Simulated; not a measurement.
# From PBEsol to G0W0: Ti2CO2/Ti2CO2 (MXene bilayer), part 2 of 3

Aim: the quasiparticle gap of Ti2CO2/Ti2CO2 (MXene bilayer), starting from PBEsol.

PBEsol, then G0W0 on it, plane waves, PAW. Known limits of the many-body steps: finite bands, screening cutoff and k mesh; no spin-orbit coupling in G0W0; screening cutoff under 40 eV in some runs.

So far: Set-up; Relaxation.

## Step 3: Bands along the symmetry lines

Levels along a band path and on the mesh show where this functional puts the band edges.

This step: DFT, PBEsol, plane waves, PAW; PAW set soft_1.

The cell differs from the one that the last finished run ended in (c 50.600 → 46.400 Å).

The input, input.yaml:

```yaml
crystal:
  lattice:
    - [2.9826688811, 0.0, 0.0]
    - [-1.4913344405, 2.5830670221, 0.0]
    - [0.0, 0.0, 46.4]
  atoms:
    - { symbol: C, position: [0.0, 0.0, 0.4225925787] }
    - { symbol: Ti, position: [0.3333333333, 0.6666666667, 0.4504337059] }
    - { symbol: Ti, position: [0.6666666667, 0.3333333333, 0.394745721] }
    - { symbol: O, position: [0.6666666667, 0.3333333333, 0.469926986] }
    - { symbol: O, position: [0.3333333333, 0.6666666667, 0.375140669] }
    - { symbol: C, position: [0.3333333333, 0.6666666667, 0.5774074213] }
    - { symbol: Ti, position: [0.6666666667, 0.3333333333, 0.605254279] }
    - { symbol: Ti, position: [0.0, 0.0, 0.5495662941] }
    - { symbol: O, position: [0.0, 0.0, 0.624859331] }
    - { symbol: O, position: [0.6666666667, 0.3333333333, 0.530073014] }
  periodic: [true, true, false]
kpoints:
  mp_grid: { grid: [9, 9, 1] }
  band_path:
    path:
      - [0, 0, 0]
      - [0.5, 0, 0]
      - [0.3333333333333, 0.3333333333333, 0]
      - [0, 0, 0]
    npoints: 10
hamiltonian:
  xc: pbesol
  pseudopotentials: { kind: paw, paw: { folder: soft_1 }, xc_functional: pbe }
scf:
  occupations: { method: fermi_dirac, width: 0.02 }
  n_extra_bands: 7
output:
  eigenvalues: true
  forces: true
  stress: true
  write_density: true
  write_potential: true
  elf: true
  volumetric_format: npy
```

Launch:

```bash
dft run input.yaml --threads 4 --pin off --max-ram 17510MiB --backend cpu --events-out ev --progress --plain --runs-dir out
```

Numbers of over 12 decimals in the logs are rounded to 6 here.

Log:

```text
[...]
Crystal: 10 atoms, lattice volume = 357.486 Å³
Basis set: ecut = 420 eV, 6815 PW (Γ), exchange–correlation on 40×40×640 points (8 copies of the dense FFT grid, shifted against one another)
Bands: 47, of which v1, the nominal top of the filled ones, is band 40 counted from 1 (39 counted from 0)
Symmetry: 12 space group operations
[...]
k-points: 12 of 81
[...]
SCF iter   1: F=—  HF=-12656.636255 eV  |F-HF|=—  |Δ(HF+E_count)|=         —  Δρ=1.15e-1  dr2=5.62e1  ethr=3.10e-3  ⟨swp⟩=9.9  Hψ=3393  notcnv=0
[...]
SCF iter  12: F=-12643.246615 eV  HF=-12643.246615 eV  |F-HF|=5.65e-9  |Δ(HF+E_count)|=   8.07e-8  Δρ=2.73e-6  dr2=4.24e-8  ethr=1.25e-10  ⟨swp⟩=29.2  Hψ=6632  notcnv=0
SCF 1 converged in 12 iterations: F = -12643.246615 eV  dr2 = 4.24e-8
[...]
NSCF: frozen V_eff on 31 k-points
WARN: The output density's exchange-correlation potential varies sharply where the density is thin. Do not read a vacuum level from v_tot or v_xc, or from such a field of the output density. On a cell that repeats whose density bears no net charge and no dipole along the vacuum's axis use v_es (v_loc + v_h of the components); under efield.dipole_correction with no amplitude use v_es + v_field, which holds any externa [...]
SCF converged after 12 iterations
Free energy (F): -12643.246615 eV
[...]
Internal energy: -12643.246521 eV  (E = F + TS)
E sigma→0 (E₀):  -12643.246568 eV
Entropy (-TS):   -0.000094 eV (-0.009 meV/atom)
Fermi energy:    -5.711073 eV
[...]
--- Forces (eV/Å), atoms counted from 1 ---
  atom   1  C     -0.00000000    -0.00000000    -0.01334998
  atom   2  Ti    -0.00000000     0.00000000    -0.04672028
  atom   3  Ti     0.00000000    -0.00000000    -0.08644683
  atom   4  O      0.00000000     0.00000000     0.00062220
  atom   5  O     -0.00000000    -0.00000000    -0.02928774
  atom   6  C      0.00000000     0.00000000     0.01334998
  atom   7  Ti    -0.00000000     0.00000000     0.08644683
  atom   8  Ti     0.00000000    -0.00000000     0.04672028
  atom   9  O     -0.00000000     0.00000000     0.02928774
  atom  10  O      0.00000000    -0.00000000    -0.00062220
  max |Σ_I F_I| component: 3.24e-17 eV/Å
--- 2D stress c σ (N/m, compression-positive) ---
        4.778601      -0.000000       0.000000
        0.000000       4.778601       0.000000
        0.000000       0.000000       0.000000
  P = ½ c Tr σ = 4.7786 N/m
--- Band table (eV; the first three rows and the last of 12) ---
  k-point 0: bands = [... 36 lower, -5.8363, -5.8363, -5.8170, -5.8170, -5.1866, -5.1866, -5.1857, -5.1857, ... 3 higher]
  k-point 1: bands = [... 36 lower, -6.9385, -6.6988, -6.5464, -6.5336, -5.0471, -5.0242, -4.5678, -4.5589, ... 3 higher]
  k-point 2: bands = [... 36 lower, -7.2090, -7.1999, -7.1724, -7.0679, -5.2615, -5.2038, -4.3818, -4.3740, ... 3 higher]
  k-point 11: bands = [... 36 lower, -8.9799, -8.7917, -8.7917, -8.5521, -4.6333, -4.6333, -4.1919, -4.1919, ... 3 higher]
```

The job ended after 11 s (4 threads of Arm Neoverse V1, shared host; peak memory 0.87 GiB; 43 s of CPU time).

This step gave:

```
filled bands                    : 40
gap                             : 0.2095 eV
valence top at                  : Γ
conduction bottom at            : M
least direct gap                : 0.6304 eV
cell height                     : 46.4 Å
thickness between outer atoms   : 11.59 Å
ionisation potential (top face) : 5.817 eV
electron affinity (top face)    : 5.607 eV
```

Over mesh and path the gap is 0.209 eV, from k = Γ to k = (0.500, 0.000, 0.000). The least direct gap found is 0.630 eV, at k = Γ. The program's warnings for this run: xc potential rough in thin density.

Electronic bands along the path, in eV, zero at the top of the highest nominally filled band:

```tsv
point	band 37	band 38	band 39	band 40	band 41	band 42	band 43	band 44
Γ	-0.02	-0.02	0.00	0.00	0.63	0.63	0.63	0.63
M	-1.98	-1.91	-1.57	-1.56	0.21	0.28	1.59	1.61
K	-3.16	-2.97	-2.97	-2.74	1.18	1.18	1.63	1.63
Γ	-0.02	-0.02	0.00	0.00	0.63	0.63	0.63	0.63
```

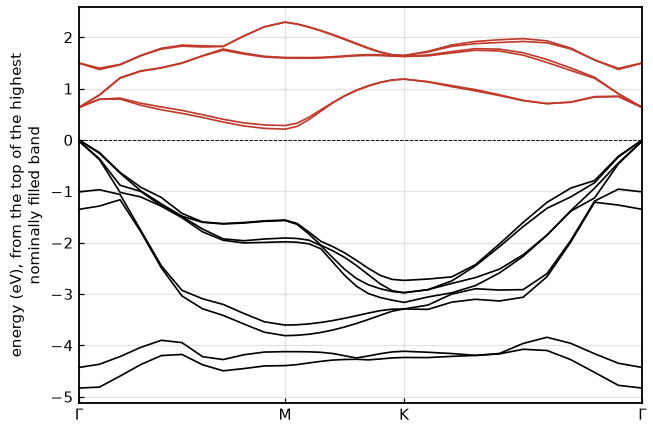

Electronic bands along the path; lines of filled and empty bands in two colours.

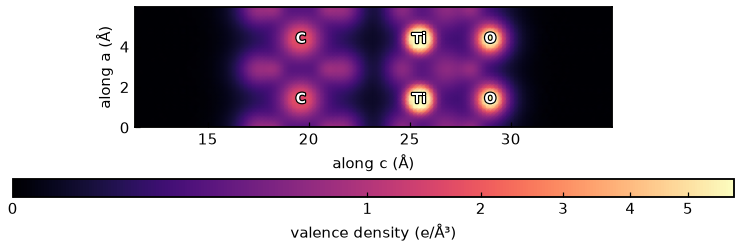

Valence density in the ca plane at fractional y = 0.000, with atoms of C and Ti and O within 0.2 Å of it. It is the smooth field of the valence electrons, not physical close to the nuclei. The map starts off the cell's origin, so that atoms lie inside it. The colour scale is stretched toward low values. The far vacuum is left out of the map.

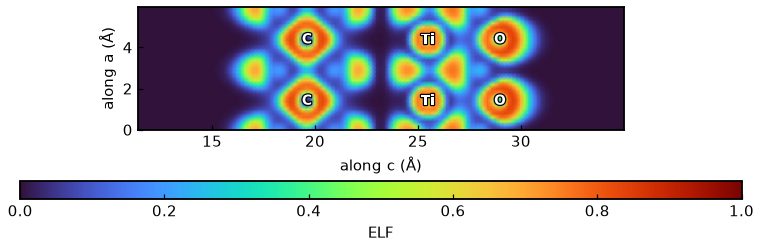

ELF in the ca plane at fractional y = 0.000, with atoms of C and Ti and O within 0.2 Å of it. It is the smooth field of the valence electrons, not physical close to the nuclei. The map starts off the cell's origin, so that atoms lie inside it. The far vacuum is left out of the map.

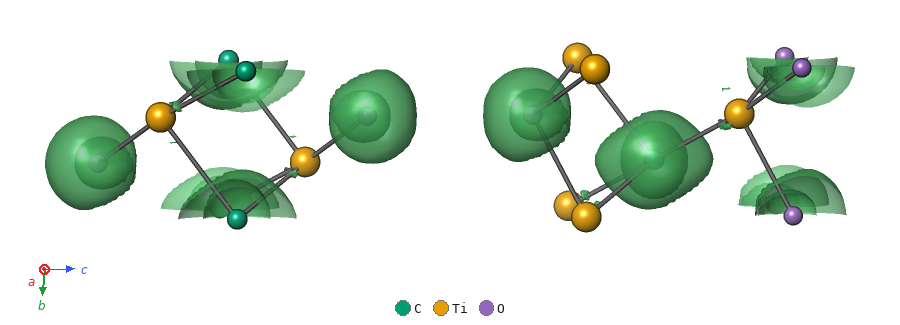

Surface of ELF = 0.77. Bonds to atoms that aren't drawn are left out.

## Step 4: One-shot GW

G0W0 replaces the xc potential by a self-energy built once from the orbitals of the start. Levels are corrected in the window of bands that the input names, at points of the mesh.

This step: G0W0 on PBEsol, plane waves, PAW; PAW set soft_1.

input.yaml, the sections that differ from step 3:

```yaml
kpoints:
  mp_grid: { grid: [6, 6, 1] }
scf:
  occupations: { method: fixed }
  convergence: { dr2_threshold: 1.0e-10 }
gw:
  n_empty_bands: 331
  ecut_chi: 55.0
  qp_bands: [v3, c3]
  qp_kpoints: band_edges
  screening: { model: contour_deformation }
# crystal, hamiltonian: as in step 3
# output: removed
```

Log:

```text
[...]
Crystal: 10 atoms, lattice volume = 357.486 Å³
Basis set: ecut = 420 eV, 6815 PW (Γ)
Bands: 50, of which v1, the nominal top of the filled ones, is band 40 counted from 1 (39 counted from 0)
Symmetry: 12 space group operations
[...]
k-points: 7 of 36
[...]
SCF iter   1: F=—  HF=-12656.626171 eV  |F-HF|=—  |Δ(HF+E_count)|=         —  Δρ=1.15e-1  dr2=5.62e1  ethr=3.10e-3  ⟨swp⟩=6.1  Hψ=1785  notcnv=0  defer=54
[...]
SCF iter  18: F=-12643.197442 eV  HF=-12643.197442 eV  |F-HF|=8.17e-10  |Δ(HF+E_count)|=  1.82e-11  Δρ=9.74e-8  dr2=4.10e-11  ethr=1.00e-12  ⟨swp⟩=16.9  Hψ=2101  notcnv=0
SCF 1 converged in 18 iterations: F = -12643.197442 eV  dr2 = 4.10e-11
[...]
G₀W₀ screening: q 1/7
[... further progress lines ...]
SCF converged after 18 iterations
Free energy (F): -12643.197442 eV
[...]
Internal energy: -12643.197442 eV  (E = F + TS)
E sigma→0 (E₀):  -12643.197442 eV
Fermi energy:    -5.798346 eV
[...]
--- Band table (eV; the first three rows and the last of 7) ---
  k-point 0: bands = [... 36 lower, -5.8177, -5.8177, -5.7983, -5.7983, -5.1824, -5.1824, -5.1814, -5.1814, ... 6 higher]
  k-point 1: bands = [... 36 lower, -6.9377, -6.9091, -6.8983, -6.7730, -5.1710, -5.1246, -4.4555, -4.4472, ... 6 higher]
  k-point 2: bands = [... 36 lower, -7.7180, -7.6835, -7.4334, -7.4258, -5.4339, -5.3811, -4.0599, -4.0551, ... 6 higher]
  k-point 6: bands = [... 36 lower, -8.9678, -8.7805, -8.7805, -8.5419, -4.6281, -4.6281, -4.1897, -4.1897, ... 6 higher]
--- G₀W₀: contour deformation, 8 samples at zero and on the imaginary axis and 2 off it, 36 q-points, 331 empty bands' worth ---
  eigenvalues of the whole cell's RPA ε∞ on this k-mesh (on a slab, of 1 + 4πα/V) = 1.2307, 19.0293, 19.0293; static W/v taken at q = 0 is 0.184621
  bands read: the sum over 371 bands ends inside a degenerate multiplet in 1 slot, whose members it reads at an even weight; the widest, k=0: bands 371 to 372 (counted from 1) at 1/2 each
  gw.qp_kpoints: band_edges: 5 of 7 stored k-points solved, in 1 pass; an edge of the gap read off the rows below is read off those points alone
    valence top: of the k-points left out ik 4 came nearest to being solved in a further pass, in band 39 (counted from 1, as in the quasiparticle table): it holds the edge there only if its correction is more favourable than any solved in that band by at least 1.588 eV; those differ by 0.345 eV
    conduction bottom: of the k-points left out ik 4 came nearest to being solved in a further pass, in band 42 (counted from 1, as in the quasiparticle table): it holds the edge there only if its correction is more favourable than any solved in that band by at least 0.491 eV; those differ by 0.215 eV
  `?` marks the rows in doubt; gw_qp.tsv's column doubts and the gw_qp event give each row's grounds
    ik  band        ε_KS         Σx   Σc(E_QP)       V_xc       Z   E_QP_lin       E_QP  E_QP is
     0    38     -5.8177   -19.5664     1.6399   -18.4384  0.6595    -5.3252    -5.3058  root
     0    39     -5.7983   -19.5938     1.6416   -18.4666  0.6607    -5.3031    -5.2839  root
     0    40     -5.7983   -19.5938     1.6416   -18.4666  0.6607    -5.3031    -5.2839  root
     0    41     -5.1824   -13.8314    -5.9641   -21.2365  0.6378    -3.8884    -3.7413  root ?
     0    42     -5.1824   -13.8314    -5.9641   -21.2365  0.6378    -3.8884    -3.7413  root ?
     0    43     -5.1814   -13.8301    -5.9677   -21.2385  0.6378    -3.8875    -3.7407  root ?
     1    38     -6.9091   -18.8178     1.0716   -18.3637  0.6505    -6.3190    -6.2916  root
     1    39     -6.8983   -18.8342     1.0645   -18.3898  0.6513    -6.3055    -6.2782  root
     1    40     -6.7730   -21.1211     2.7363   -18.7473  0.6560    -6.4209    -6.4105  root
     1    41     -5.1710   -13.8727    -5.4401   -20.6531  0.6405    -4.0107    -3.8308  root ?
     1    42     -5.1246   -14.0625    -5.3598   -20.7583  0.6365    -3.9735    -3.7886  root ?
     1    43     -4.4555   -13.8472    -6.6147   -21.9046  0.6221    -3.1443    -3.0128  root ?
     2    38     -7.6835   -20.7879     2.7570   -18.4139  0.6436    -7.3131    -7.3005  root
     2    39     -7.4334   -19.1676     1.8522   -17.8010  0.6477    -6.9668    -6.9478  root
     2    40     -7.4258   -19.1903     1.8544   -17.8216  0.6484    -6.9589    -6.9401  root
     2    41     -5.4339   -14.1859    -4.6917   -20.1419  0.6459    -4.3931    -4.1697  root ?
     2    42     -5.3811   -14.3302    -4.6526   -20.2410  0.6421    -4.3464    -4.1229  root ?
     2    43     -4.0599   -13.8337    -7.2188   -22.5530  0.6137    -2.6681    -2.5594  root ?
     3    38     -7.7119   -20.9092     3.1521   -18.0331  0.6479    -7.4427    -7.4359  root
     3    39     -7.3695   -19.6010     2.3025   -17.6922  0.6508    -6.9887    -6.9758  root
     3    40     -7.3587   -19.6396     2.3124   -17.7199  0.6514    -6.9788    -6.9661  root
     3    41     -5.6023   -14.2016    -4.3759   -19.9242  0.6488    -4.5991    -4.2557  root ?
     3    42     -5.5319   -14.4242    -4.3993   -20.0553  0.6440    -4.5389    -4.3001  root ?
     3    43     -4.2214   -13.5104    -6.8285   -21.7491  0.6209    -2.9378    -2.8111  root ?
     6    38     -8.7805   -22.5756     3.9103   -18.9405  0.6192    -8.5127    -8.5053  root
     6    39     -8.7805   -22.5756     3.9103   -18.9405  0.6192    -8.5127    -8.5053  root
     6    40     -8.5419   -23.2666     3.9674   -19.6038  0.6327    -8.2455    -8.2372  root
     6    41     -4.6281   -13.8845    -6.4665   -21.7976  0.6255    -3.3092    -3.1815  root ?
     6    42     -4.6281   -13.8845    -6.4665   -21.7976  0.6255    -3.3092    -3.1815  root ?
     6    43     -4.1897   -13.2206    -7.1980   -21.8746  0.6190    -2.8537    -2.7337  root ?
```

Wall time 2.8 min (4 threads); peak memory 2.4 GiB.

This step gave:

```
bands summed                                    : 371
plane waves in the screening matrix             : 315
q-points in the mesh                            : 36
G0W0 gap over the corrected points              : 0.9837 eV
k of the valence top                            : 0, 0, 0
k of the conduction bottom                      : 0, -0.5, 0
starting gap on the mesh                        : 0.1960 eV
Z at the valence top                            : 0.6607
Z at the conduction bottom                      : 0.6440
least direct G0W0 gap over the corrected points : 1.543 eV
```

Over 5 of 7 irreducible mesh points the G0W0 gap is 0.984 eV, from k = Γ to k = (0.000, -0.500, 0.000). The PBEsol gap of this run on the mesh is 0.196 eV. Other states bound it: the two that bound the G0W0 gap lie 0.266 eV apart in PBEsol, so state for state the correction is 0.984 − 0.266 = +0.718 eV, while gap against gap it is 0.984 − 0.196 = +0.788 eV. The start of this run differs from the step before in mesh (9×9×1 and 6×6×1) and occupations. The program marks 15 of the 30 corrected levels as in doubt (energies apart, Σc rises), among them the conduction bottom.

Labels follow the order of the start: v1 is the top filled band, c1 the lowest empty one; levels that stay degenerate share a row, the window can cut a multiplet, doubted levels are not marked in this list, bands outside the window were not corrected, and the list may be a part of the corrected levels. Levels before and after the correction, in eV, zero at the valence-band top of each column:

```tsv
	conduction bottom	valence top
Kohn-Sham	0.20	0.00
G0W0	0.98	0.00
```

```tsv
	level	occupation	energy (eV)
Kohn-Sham	Γ v3	2	-0.019
Kohn-Sham	Γ v2-v1	2	0.000
Kohn-Sham	Γ c1-c3	0	0.616
Kohn-Sham	(0 -0.5 0) v3	2	-1.914
Kohn-Sham	(0 -0.5 0) v2	2	-1.571
Kohn-Sham	(0 -0.5 0) v1	2	-1.560
Kohn-Sham	(0 -0.5 0) c1	0	0.196
Kohn-Sham	(0 -0.5 0) c2	0	0.266
Kohn-Sham	(0 -0.5 0) c3	0	1.577
G0W0	Γ v3	2	-0.022
G0W0	Γ v2-v1	2	0.000
G0W0	Γ c1-c3	0	1.543
G0W0	(0 -0.5 0) v3	2	-2.152
G0W0	(0 -0.5 0) v2	2	-1.692
G0W0	(0 -0.5 0) v1	2	-1.682
G0W0	(0 -0.5 0) c1	0	1.028
G0W0	(0 -0.5 0) c2	0	0.984
G0W0	(0 -0.5 0) c3	0	2.473
```

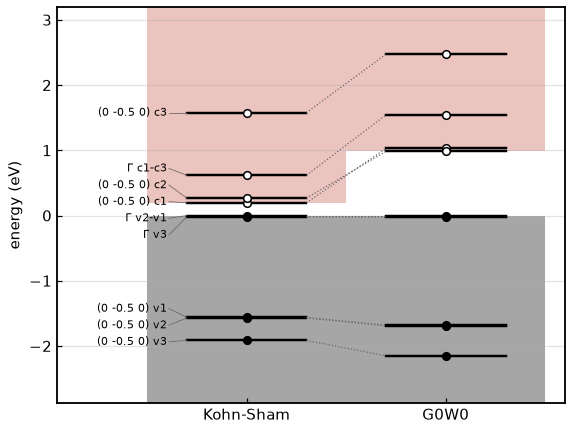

Levels before and after the correction. Shaded: valence and conduction bands. Filled marks are occupied levels, open marks empty ones.

The parts of the quasiparticle energy for the two states that bound the G0W0 gap, in eV on the run's own scale (QP = start + Σx + Σc − Vxc, with Σc at the quasiparticle energy):

```tsv
edge	k	band	start	Σx	Σc	Vxc	Z	QP
valence top	Γ	39	−5.798	−19.594	1.642	−18.467	0.661	−5.284
conduction bottom	(0.000, -0.500, 0.000)	42	−5.532	−14.424	−4.399	−20.055	0.644	−4.300
```

(Continued in part 3 of 3.)

[Paths, hosts, dates, memory and timing lines, banners, echoed tables and standing remarks are left out of the program output.]

[Logs are printed without paths, hosts, clocks, repeated set-up lines and the standing remarks that a program may print on its own settings, such as how far it seeks lower states.]

[Runs of the session that timed out or met a known fault of the program may be left out.]

[Cells called generated may have been cut or substituted from an entry of the Crystallography Open Database or the Materials Project.]

[Hosts, paths, dates, database ids (printed as entryN), source tags and the programs' standing remarks are cut or masked in the printed files.]
